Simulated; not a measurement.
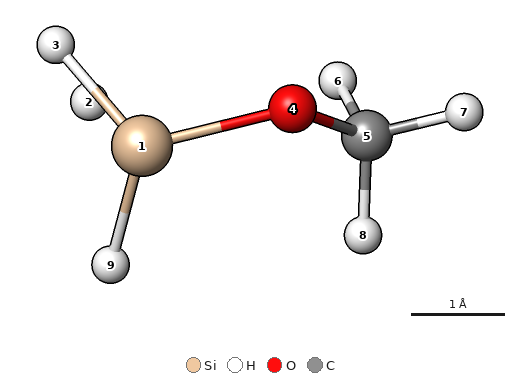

**Figure 1.** The input geometry (ball-and-stick view, seen at a tilt; atoms are numbered from 1 in the order of the input). Bond lengths as drawn: C–H 1.11 to 1.12 Å, C–O 1.42 Å, H–Si 1.51 to 1.53 Å and O–Si 1.68 Å.

# Run report: CH6OSi, molecular dynamics (part 1 of 5)

The run: molecular dynamics of CH6OSi. Method and program: RKS PBE/def2-SVP.

It belongs to a series of runs on one base structure; here: dynamics from the highest image of the converged band. Figures and captions count atoms from 1; the log counts them from 0 in places.

### Input
```yaml
crystal:
  periodic: [false, false, false]
  atoms:
    - { symbol: Si, position_ang: [0.433378, 0.075855, -0.559468] }
    - { symbol: H, position_ang: [-0.186941, -0.27128, 1.007208] }
    - { symbol: H, position_ang: [0.965067, 0.174779, 0.875123] }
    - { symbol: O, position_ang: [-0.542413, 1.377509, -0.988511] }
    - { symbol: C, position_ang: [-1.944589, 1.427019, -0.797264] }
    - { symbol: H, position_ang: [-2.20667, 1.473377, 0.285558] }
    - { symbol: H, position_ang: [-2.340071, 2.337559, -1.293961] }
    - { symbol: H, position_ang: [-2.462471, 0.541564, -1.233344] }
    - { symbol: H, position_ang: [-0.281694, -1.249483, -0.693438] }
basis:
  gaussian: { orbitals: def2-SVP }
hamiltonian:
  xc: pbe
md:
  timestep: 0.5
  n_steps: 200
  ensemble: nve
  temperature: 300.0
  initial_velocities: maxwell_boltzmann
  seed: 9704
```

Launch command:
```bash
dft run input.yaml --threads 1 --pin off --max-ram 2048MiB --backend cpu --events-out ev --progress --plain --runs-dir out
```

### Log
```
Engine: dft, aarch64-unknown-linux-gnu
Functional definition: PBE
  parameter kappa = 0.804
  parameter beta = 0.06672455060314922
  exchange = pbe_x(kappa = kappa, mu = beta*pi^2/3)
  correlation = pbe_c(beta = beta)
845 factors; their error is unknown
mean field evaluation 1: about -11038.6517 eV, gradient 5.0e1 eV
mean field evaluation 2: about -11004.9748 eV, gradient 1.3e2 eV
mean field evaluation 4: about -11043.9188 eV, gradient 1.2e1 eV
mean field evaluation 8: about -11044.3700 eV, gradient 2.1e-1 eV
mean field evaluation 16: about -11044.3195 eV, gradient 2.8e-4 eV
mean field -11044.31953836 eV, -405.8712569262 hartree, gradient 7.4e-6 eV, S^2 0.000000; 0 other end points of the search recorded, 0 dependent functions left out
the calculation of the forces begins
reference -11044.31957081 eV, -405.8712581187 hartree; 17, 17 occupied and 59, 59 virtual orbitals, 845 factors
md step     0: t =     0.00 fs  T =   300.0 K  F+E_penalty+E_count = -11044.31953836 eV  E_kin = 0.271446 eV  conserved = -11044.04809237 eV  (28 SCF iters)
these checks for a lower state are left out or cut short: starts, cluster_reference, orbital_swaps, neighbouring_geometries, increment
845 factors; their error is unknown
mean field -11044.31563034 eV, -405.8711133089 hartree, gradient 1.4e-5 eV, S^2 0.000000; 0 other end points of the search recorded, 0 dependent functions left out
the calculation of the forces begins
reference -11044.31566288 eV, -405.8711145048 hartree; 17, 17 occupied and 59, 59 virtual orbitals, 845 factors
md step     1: t =     0.50 fs  T =   295.7 K  F+E_penalty+E_count = -11044.31563034 eV  E_kin = 0.267598 eV  conserved = -11044.04803226 eV  (32 SCF iters)
[... from here on the SCF iterations and repeated set-up lines of each step are left out, up to the last step ...]
md step     2: t =     1.00 fs  T =   283.6 K  F+E_penalty+E_count = -11044.30450668 eV  E_kin = 0.256580 eV  conserved = -11044.04792639 eV  (31 SCF iters)
md step     3: t =     1.50 fs  T =   265.2 K  F+E_penalty+E_count = -11044.28772325 eV  E_kin = 0.239928 eV  conserved = -11044.04779534 eV  (32 SCF iters)
md step     4: t =     2.00 fs  T =   242.7 K  F+E_penalty+E_count = -11044.26726378 eV  E_kin = 0.219606 eV  conserved = -11044.04765811 eV  (32 SCF iters)
md step     5: t =     2.50 fs  T =   218.5 K  F+E_penalty+E_count = -11044.24523762 eV  E_kin = 0.197706 eV  conserved = -11044.04753123 eV  (32 SCF iters)
md step     6: t =     3.00 fs  T =   194.7 K  F+E_penalty+E_count = -11044.22361244 eV  E_kin = 0.176185 eV  conserved = -11044.04742710 eV  (32 SCF iters)
md step     7: t =     3.50 fs  T =   173.1 K  F+E_penalty+E_count = -11044.20401315 eV  E_kin = 0.156660 eV  conserved = -11044.04735292 eV  (31 SCF iters)
md step     8: t =     4.00 fs  T =   155.0 K  F+E_penalty+E_count = -11044.18760143 eV  E_kin = 0.140290 eV  conserved = -11044.04731098 eV  (32 SCF iters)
md step     9: t =     4.50 fs  T =   141.2 K  F+E_penalty+E_count = -11044.17503451 eV  E_kin = 0.127735 eV  conserved = -11044.04729936 eV  (32 SCF iters)
md step    10: t =     5.00 fs  T =   131.7 K  F+E_penalty+E_count = -11044.16649038 eV  E_kin = 0.119177 eV  conserved = -11044.04731387 eV  (32 SCF iters)
md step    11: t =     5.50 fs  T =   126.4 K  F+E_penalty+E_count = -11044.16173661 eV  E_kin = 0.114388 eV  conserved = -11044.04734878 eV  (32 SCF iters)
md step    12: t =     6.00 fs  T =   124.7 K  F+E_penalty+E_count = -11044.16022126 eV  E_kin = 0.112823 eV  conserved = -11044.04739841 eV  (32 SCF iters)
md step    13: t =     6.50 fs  T =   125.7 K  F+E_penalty+E_count = -11044.16116547 eV  E_kin = 0.113708 eV  conserved = -11044.04745782 eV  (32 SCF iters)
md step    14: t =     7.00 fs  T =   128.3 K  F+E_penalty+E_count = -11044.16364789 eV  E_kin = 0.116125 eV  conserved = -11044.04752246 eV  (32 SCF iters)
md step    15: t =     7.50 fs  T =   131.6 K  F+E_penalty+E_count = -11044.16668341 eV  E_kin = 0.119097 eV  conserved = -11044.04758685 eV  (31 SCF iters)
md step    16: t =     8.00 fs  T =   134.5 K  F+E_penalty+E_count = -11044.16931214 eV  E_kin = 0.121668 eV  conserved = -11044.04764411 eV  (31 SCF iters)
md step    17: t =     8.50 fs  T =   136.0 K  F+E_penalty+E_count = -11044.17071350 eV  E_kin = 0.123029 eV  conserved = -11044.04768401 eV  (29 SCF iters)
md step    18: t =     9.00 fs  T =   135.6 K  F+E_penalty+E_count = -11044.17035944 eV  E_kin = 0.122665 eV  conserved = -11044.04769445 eV  (32 SCF iters)
md step    19: t =     9.50 fs  T =   133.2 K  F+E_penalty+E_count = -11044.16819028 eV  E_kin = 0.120525 eV  conserved = -11044.04766552 eV  (32 SCF iters)
md step    20: t =    10.00 fs  T =   129.5 K  F+E_penalty+E_count = -11044.16476279 eV  E_kin = 0.117169 eV  conserved = -11044.04759362 eV  (31 SCF iters)
md step    21: t =    10.50 fs  T =   125.8 K  F+E_penalty+E_count = -11044.16129766 eV  E_kin = 0.113812 eV  conserved = -11044.04748523 eV  (31 SCF iters)
md step    22: t =    11.00 fs  T =   124.0 K  F+E_penalty+E_count = -11044.15955910 eV  E_kin = 0.112199 eV  conserved = -11044.04736059 eV  (30 SCF iters)
md step    23: t =    11.50 fs  T =   126.3 K  F+E_penalty+E_count = -11044.16153559 eV  E_kin = 0.114286 eV  conserved = -11044.04724968 eV  (31 SCF iters)
md step    24: t =    12.00 fs  T =   134.6 K  F+E_penalty+E_count = -11044.16897812 eV  E_kin = 0.121794 eV  conserved = -11044.04718376 eV  (30 SCF iters)
md step    25: t =    12.50 fs  T =   150.0 K  F+E_penalty+E_count = -11044.18292488 eV  E_kin = 0.135741 eV  conserved = -11044.04718417 eV  (31 SCF iters)
md step    26: t =    13.00 fs  T =   172.5 K  F+E_penalty+E_count = -11044.20337604 eV  E_kin = 0.156121 eV  conserved = -11044.04725490 eV  (29 SCF iters)
md step    27: t =    13.50 fs  T =   201.0 K  F+E_penalty+E_count = -11044.22923671 eV  E_kin = 0.181856 eV  conserved = -11044.04738049 eV  (30 SCF iters)
md step    28: t =    14.00 fs  T =   233.2 K  F+E_penalty+E_count = -11044.25855273 eV  E_kin = 0.211021 eV  conserved = -11044.04753189 eV  (30 SCF iters)
md step    29: t =    14.50 fs  T =   266.7 K  F+E_penalty+E_count = -11044.28895554 eV  E_kin = 0.241279 eV  conserved = -11044.04767639 eV  (30 SCF iters)
md step    30: t =    15.00 fs  T =   298.8 K  F+E_penalty+E_count = -11044.31817147 eV  E_kin = 0.270385 eV  conserved = -11044.04778608 eV  (30 SCF iters)
md step    31: t =    15.50 fs  T =   327.8 K  F+E_penalty+E_count = -11044.34445980 eV  E_kin = 0.296616 eV  conserved = -11044.04784383 eV  (29 SCF iters)
md step    32: t =    16.00 fs  T =   352.6 K  F+E_penalty+E_count = -11044.36689279 eV  E_kin = 0.319048 eV  conserved = -11044.04784466 eV  (30 SCF iters)
md step    33: t =    16.50 fs  T =   373.2 K  F+E_penalty+E_count = -11044.38545521 eV  E_kin = 0.337663 eV  conserved = -11044.04779206 eV  (30 SCF iters)
md step    34: t =    17.00 fs  T =   390.5 K  F+E_penalty+E_count = -11044.40099441 eV  E_kin = 0.353299 eV  conserved = -11044.04769572 eV  (30 SCF iters)
md step    35: t =    17.50 fs  T =   406.2 K  F+E_penalty+E_count = -11044.41506603 eV  E_kin = 0.367496 eV  conserved = -11044.04756988 eV  (31 SCF iters)
md step    36: t =    18.00 fs  T =   422.5 K  F+E_penalty+E_count = -11044.42971975 eV  E_kin = 0.382290 eV  conserved = -11044.04742960 eV  (30 SCF iters)
md step    37: t =    18.50 fs  T =   442.1 K  F+E_penalty+E_count = -11044.44726523 eV  E_kin = 0.399977 eV  conserved = -11044.04728859 eV  (29 SCF iters)
md step    38: t =    19.00 fs  T =   467.4 K  F+E_penalty+E_count = -11044.47004620 eV  E_kin = 0.422887 eV  conserved = -11044.04715904 eV  (30 SCF iters)
md step    39: t =    19.50 fs  T =   500.9 K  F+E_penalty+E_count = -11044.50024204 eV  E_kin = 0.453192 eV  conserved = -11044.04705014 eV  (30 SCF iters)
md step    40: t =    20.00 fs  T =   544.6 K  F+E_penalty+E_count = -11044.53971676 eV  E_kin = 0.492749 eV  conserved = -11044.04696762 eV  (30 SCF iters)
md step    41: t =    20.50 fs  T =   600.1 K  F+E_penalty+E_count = -11044.58992614 eV  E_kin = 0.543013 eV  conserved = -11044.04691306 eV  (30 SCF iters)
md step    42: t =    21.00 fs  T =   668.6 K  F+E_penalty+E_count = -11044.65188715 eV  E_kin = 0.605002 eV  conserved = -11044.04688549 eV  (29 SCF iters)
md step    43: t =    21.50 fs  T =   750.8 K  F+E_penalty+E_count = -11044.72619569 eV  E_kin = 0.679313 eV  conserved = -11044.04688232 eV  (28 SCF iters)
md step    44: t =    22.00 fs  T =   846.8 K  F+E_penalty+E_count = -11044.81307166 eV  E_kin = 0.766170 eV  conserved = -11044.04690138 eV  (30 SCF iters)
md step    45: t =    22.50 fs  T =   956.5 K  F+E_penalty+E_count = -11044.91240171 eV  E_kin = 0.865459 eV  conserved = -11044.04694245 eV  (30 SCF iters)
md step    46: t =    23.00 fs  T =  1079.5 K  F+E_penalty+E_count = -11045.02375409 eV  E_kin = 0.976746 eV  conserved = -11044.04700848 eV  (29 SCF iters)
md step    47: t =    23.50 fs  T =  1214.9 K  F+E_penalty+E_count = -11045.14634888 eV  E_kin = 1.099244 eV  conserved = -11044.04710537 eV  (29 SCF iters)
md step    48: t =    24.00 fs  T =  1361.3 K  F+E_penalty+E_count = -11045.27898314 eV  E_kin = 1.231742 eV  conserved = -11044.04724136 eV  (28 SCF iters)
md step    49: t =    24.50 fs  T =  1516.9 K  F+E_penalty+E_count = -11045.41992035 eV  E_kin = 1.372494 eV  conserved = -11044.04742629 eV  (28 SCF iters)
md step    50: t =    25.00 fs  T =  1678.9 K  F+E_penalty+E_count = -11045.56676147 eV  E_kin = 1.519094 eV  conserved = -11044.04766768 eV  (28 SCF iters)
md step    51: t =    25.50 fs  T =  1843.9 K  F+E_penalty+E_count = -11045.71633894 eV  E_kin = 1.668371 eV  conserved = -11044.04796839 eV  (28 SCF iters)
md step    52: t =    26.00 fs  T =  2007.4 K  F+E_penalty+E_count = -11045.86467816 eV  E_kin = 1.816354 eV  conserved = -11044.04832379 eV  (28 SCF iters)
md step    53: t =    26.50 fs  T =  2164.3 K  F+E_penalty+E_count = -11046.00706536 eV  E_kin = 1.958344 eV  conserved = -11044.04872173 eV  (26 SCF iters)
md step    54: t =    27.00 fs  T =  2308.9 K  F+E_penalty+E_count = -11046.13823765 eV  E_kin = 2.089098 eV  conserved = -11044.04913925 eV  (26 SCF iters)
md step    55: t =    27.50 fs  T =  2434.9 K  F+E_penalty+E_count = -11046.25271594 eV  E_kin = 2.203171 eV  conserved = -11044.04954542 eV  (26 SCF iters)
md step    56: t =    28.00 fs  T =  2536.8 K  F+E_penalty+E_count = -11046.34525329 eV  E_kin = 2.295348 eV  conserved = -11044.04990493 eV  (26 SCF iters)
md step    57: t =    28.50 fs  T =  2609.5 K  F+E_penalty+E_count = -11046.41133801 eV  E_kin = 2.361155 eV  conserved = -11044.05018301 eV  (26 SCF iters)
md step    58: t =    29.00 fs  T =  2649.5 K  F+E_penalty+E_count = -11046.44766926 eV  E_kin = 2.397314 eV  conserved = -11044.05035484 eV  (25 SCF iters)
md step    59: t =    29.50 fs  T =  2654.8 K  F+E_penalty+E_count = -11046.45249799 eV  E_kin = 2.402089 eV  conserved = -11044.05040861 eV  (26 SCF iters)
md step    60: t =    30.00 fs  T =  2625.3 K  F+E_penalty+E_count = -11046.42576282 eV  E_kin = 2.375414 eV  conserved = -11044.05034876 eV  (27 SCF iters)
md step    61: t =    30.50 fs  T =  2562.7 K  F+E_penalty+E_count = -11046.36900000 eV  E_kin = 2.318807 eV  conserved = -11044.05019259 eV  (27 SCF iters)
md step    62: t =    31.00 fs  T =  2470.2 K  F+E_penalty+E_count = -11046.28508108 eV  E_kin = 2.235118 eV  conserved = -11044.04996345 eV  (28 SCF iters)
md step    63: t =    31.50 fs  T =  2352.0 K  F+E_penalty+E_count = -11046.17786190 eV  E_kin = 2.128175 eV  conserved = -11044.04968692 eV  (29 SCF iters)
md step    64: t =    32.00 fs  T =  2213.1 K  F+E_penalty+E_count = -11046.05182219 eV  E_kin = 2.002438 eV  conserved = -11044.04938400 eV  (29 SCF iters)
md step    65: t =    32.50 fs  T =  2058.6 K  F+E_penalty+E_count = -11045.91176956 eV  E_kin = 1.862699 eV  conserved = -11044.04907056 eV  (28 SCF iters)
md step    66: t =    33.00 fs  T =  1894.2 K  F+E_penalty+E_count = -11045.76262315 eV  E_kin = 1.713866 eV  conserved = -11044.04875752 eV  (28 SCF iters)
md step    67: t =    33.50 fs  T =  1725.0 K  F+E_penalty+E_count = -11045.60926595 eV  E_kin = 1.560814 eV  conserved = -11044.04845234 eV  (29 SCF iters)
md step    68: t =    34.00 fs  T =  1556.4 K  F+E_penalty+E_count = -11045.45643635 eV  E_kin = 1.408275 eV  conserved = -11044.04816178 eV  (28 SCF iters)
md step    69: t =    34.50 fs  T =  1393.4 K  F+E_penalty+E_count = -11045.30862882 eV  E_kin = 1.260735 eV  conserved = -11044.04789390 eV  (29 SCF iters)
md step    70: t =    35.00 fs  T =  1240.4 K  F+E_penalty+E_count = -11045.16998123 eV  E_kin = 1.122325 eV  conserved = -11044.04765654 eV  (27 SCF iters)
md step    71: t =    35.50 fs  T =  1101.5 K  F+E_penalty+E_count = -11045.04414975 eV  E_kin = 0.996691 eV  conserved = -11044.04745865 eV  (28 SCF iters)
md step    72: t =    36.00 fs  T =   980.2 K  F+E_penalty+E_count = -11044.93417686 eV  E_kin = 0.886869 eV  conserved = -11044.04730768 eV  (28 SCF iters)
md step    73: t =    36.50 fs  T =   878.8 K  F+E_penalty+E_count = -11044.84237908 eV  E_kin = 0.795170 eV  conserved = -11044.04720863 eV  (29 SCF iters)
md step    74: t =    37.00 fs  T =   799.2 K  F+E_penalty+E_count = -11044.77027437 eV  E_kin = 0.723111 eV  conserved = -11044.04716331 eV  (29 SCF iters)
md step    75: t =    37.50 fs  T =   742.0 K  F+E_penalty+E_count = -11044.71856587 eV  E_kin = 0.671397 eV  conserved = -11044.04716848 eV  (28 SCF iters)
md step    76: t =    38.00 fs  T =   707.3 K  F+E_penalty+E_count = -11044.68719763 eV  E_kin = 0.639981 eV  conserved = -11044.04721704 eV  (26 SCF iters)
md step    77: t =    38.50 fs  T =   694.3 K  F+E_penalty+E_count = -11044.67547937 eV  E_kin = 0.628182 eV  conserved = -11044.04729772 eV  (29 SCF iters)
md step    78: t =    39.00 fs  T =   701.7 K  F+E_penalty+E_count = -11044.68227389 eV  E_kin = 0.634877 eV  conserved = -11044.04739690 eV  (27 SCF iters)
md step    79: t =    39.50 fs  T =   728.0 K  F+E_penalty+E_count = -11044.70621932 eV  E_kin = 0.658720 eV  conserved = -11044.04749968 eV  (27 SCF iters)
md step    80: t =    40.00 fs  T =   771.8 K  F+E_penalty+E_count = -11044.74595259 eV  E_kin = 0.698357 eV  conserved = -11044.04759534 eV  (27 SCF iters)
md step    81: t =    40.50 fs  T =   831.8 K  F+E_penalty+E_count = -11044.80027692 eV  E_kin = 0.752599 eV  conserved = -11044.04767791 eV  (27 SCF iters)
md step    82: t =    41.00 fs  T =   906.8 K  F+E_penalty+E_count = -11044.86823914 eV  E_kin = 0.820491 eV  conserved = -11044.04774810 eV  (27 SCF iters)
md step    83: t =    41.50 fs  T =   996.1 K  F+E_penalty+E_count = -11044.94909889 eV  E_kin = 0.901290 eV  conserved = -11044.04780916 eV  (28 SCF iters)
md step    84: t =    42.00 fs  T =  1099.0 K  F+E_penalty+E_count = -11045.04223304 eV  E_kin = 0.994365 eV  conserved = -11044.04786770 eV  (28 SCF iters)
md step    85: t =    42.50 fs  T =  1214.7 K  F+E_penalty+E_count = -11045.14700463 eV  E_kin = 1.099075 eV  conserved = -11044.04792964 eV  (28 SCF iters)
md step    86: t =    43.00 fs  T =  1342.3 K  F+E_penalty+E_count = -11045.26258713 eV  E_kin = 1.214570 eV  conserved = -11044.04801680 eV  (28 SCF iters)
md step    87: t =    43.50 fs  T =  1480.3 K  F+E_penalty+E_count = -11045.38757085 eV  E_kin = 1.339392 eV  conserved = -11044.04817929 eV  (27 SCF iters)
md step    88: t =    44.00 fs  T =  1625.4 K  F+E_penalty+E_count = -11045.51920887 eV  E_kin = 1.470722 eV  conserved = -11044.04848673 eV  (27 SCF iters)
md step    89: t =    44.50 fs  T =  1772.2 K  F+E_penalty+E_count = -11045.65246765 eV  E_kin = 1.603484 eV  conserved = -11044.04898355 eV  (27 SCF iters)
md step    90: t =    45.00 fs  T =  1911.8 K  F+E_penalty+E_count = -11045.77949929 eV  E_kin = 1.729862 eV  conserved = -11044.04963777 eV  (27 SCF iters)
md step    91: t =    45.50 fs  T =  2033.4 K  F+E_penalty+E_count = -11045.89022062 eV  E_kin = 1.839892 eV  conserved = -11044.05032833 eV  (28 SCF iters)
md step    92: t =    46.00 fs  T =  2125.5 K  F+E_penalty+E_count = -11045.97412202 eV  E_kin = 1.923229 eV  conserved = -11044.05089341 eV  (27 SCF iters)
md step    93: t =    46.50 fs  T =  2178.8 K  F+E_penalty+E_count = -11046.02262956 eV  E_kin = 1.971426 eV  conserved = -11044.05120329 eV  (27 SCF iters)
md step    94: t =    47.00 fs  T =  2188.0 K  F+E_penalty+E_count = -11046.03099826 eV  E_kin = 1.979790 eV  conserved = -11044.05120790 eV  (27 SCF iters)
md step    95: t =    47.50 fs  T =  2153.0 K  F+E_penalty+E_count = -11045.99905813 eV  E_kin = 1.948121 eV  conserved = -11044.05093727 eV  (26 SCF iters)
md step    96: t =    48.00 fs  T =  2078.1 K  F+E_penalty+E_count = -11045.93079512 eV  E_kin = 1.880325 eV  conserved = -11044.05047050 eV  (28 SCF iters)
md step    97: t =    48.50 fs  T =  1970.9 K  F+E_penalty+E_count = -11045.83319860 eV  E_kin = 1.783301 eV  conserved = -11044.04989805 eV  (28 SCF iters)
md step    98: t =    49.00 fs  T =  1840.8 K  F+E_penalty+E_count = -11045.71491364 eV  E_kin = 1.665615 eV  conserved = -11044.04929866 eV  (28 SCF iters)
md step    99: t =    49.50 fs  T =  1697.9 K  F+E_penalty+E_count = -11045.58505970 eV  E_kin = 1.536332 eV  conserved = -11044.04872782 eV  (28 SCF iters)
md step   100: t =    50.00 fs  T =  1551.9 K  F+E_penalty+E_count = -11045.45237575 eV  E_kin = 1.404157 eV  conserved = -11044.04821881 eV  (28 SCF iters)
md step   101: t =    50.50 fs  T =  1411.2 K  F+E_penalty+E_count = -11045.32468615 eV  E_kin = 1.276896 eV  conserved = -11044.04779043 eV  (28 SCF iters)
md step   102: t =    51.00 fs  T =  1283.3 K  F+E_penalty+E_count = -11045.20859605 eV  E_kin = 1.161145 eV  conserved = -11044.04745092 eV  (29 SCF iters)
md step   103: t =    51.50 fs  T =  1173.9 K  F+E_penalty+E_count = -11045.10933838 eV  E_kin = 1.062135 eV  conserved = -11044.04720354 eV  (28 SCF iters)
md step   104: t =    52.00 fs  T =  1087.1 K  F+E_penalty+E_count = -11045.03070301 eV  E_kin = 0.983653 eV  conserved = -11044.04704955 eV  (28 SCF iters)
md step   105: t =    52.50 fs  T =  1025.6 K  F+E_penalty+E_count = -11044.97500863 eV  E_kin = 0.928021 eV  conserved = -11044.04698806 eV  (29 SCF iters)
md step   106: t =    53.00 fs  T =   990.3 K  F+E_penalty+E_count = -11044.94310335 eV  E_kin = 0.896086 eV  conserved = -11044.04701722 eV  (29 SCF iters)
md step   107: t =    53.50 fs  T =   980.6 K  F+E_penalty+E_count = -11044.93439001 eV  E_kin = 0.887257 eV  conserved = -11044.04713340 eV  (28 SCF iters)
md step   108: t =    54.00 fs  T =   994.2 K  F+E_penalty+E_count = -11044.94688641 eV  E_kin = 0.899556 eV  conserved = -11044.04733060 eV  (28 SCF iters)
md step   109: t =    54.50 fs  T =  1027.5 K  F+E_penalty+E_count = -11044.97733039 eV  E_kin = 0.929730 eV  conserved = -11044.04760040 eV  (29 SCF iters)
md step   110: t =    55.00 fs  T =  1075.8 K  F+E_penalty+E_count = -11045.02133538 eV  E_kin = 0.973404 eV  conserved = -11044.04793143 eV  (29 SCF iters)
md step   111: t =    55.50 fs  T =  1133.1 K  F+E_penalty+E_count = -11045.07360444 eV  E_kin = 1.025296 eV  conserved = -11044.04830829 eV  (29 SCF iters)
md step   112: t =    56.00 fs  T =  1193.1 K  F+E_penalty+E_count = -11045.12821840 eV  E_kin = 1.079508 eV  conserved = -11044.04871041 eV  (28 SCF iters)
```

Run time: the PBE/def2-SVP dynamics run behind this (9 atoms in its input) took 6 min of wall time on one thread of Arm Neoverse V1, with a peak memory of 0.13 GiB. The host was shared, and the program was a development build.
